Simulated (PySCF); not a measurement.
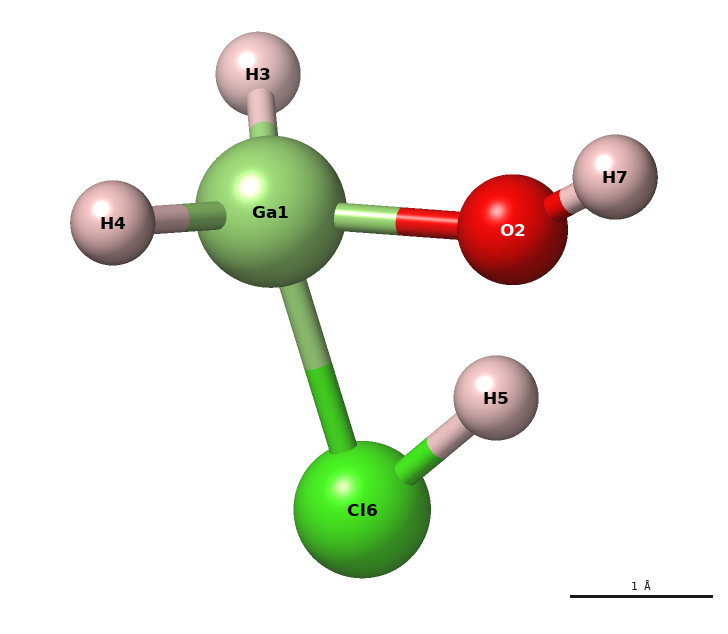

(Drawn from a calculation with PySCF.)

The view is orthographic, and the bar gives the scale. Geometry: start.

Give an XYZ file in the frame of the picture: x to the right, y up, z towards the viewer, origin at the mean of the atomic positions.

```xyz
7
ClGaH4O
Ga  -0.74   0.34  -0.18
O    0.97   0.22   0.54
H   -0.83   1.31  -1.37
H   -1.85   0.27   0.89
H    0.85  -0.97  -0.06
Cl  -0.09  -1.76  -0.86
H    1.69   0.59   1.04
```

Timing: the PBE0-D4/def2-SVP run behind this (7 atoms in its input) took 40 s of wall time on 4 threads of Intel Xeon Platinum 8581C. The host was shared, so the time is rough.
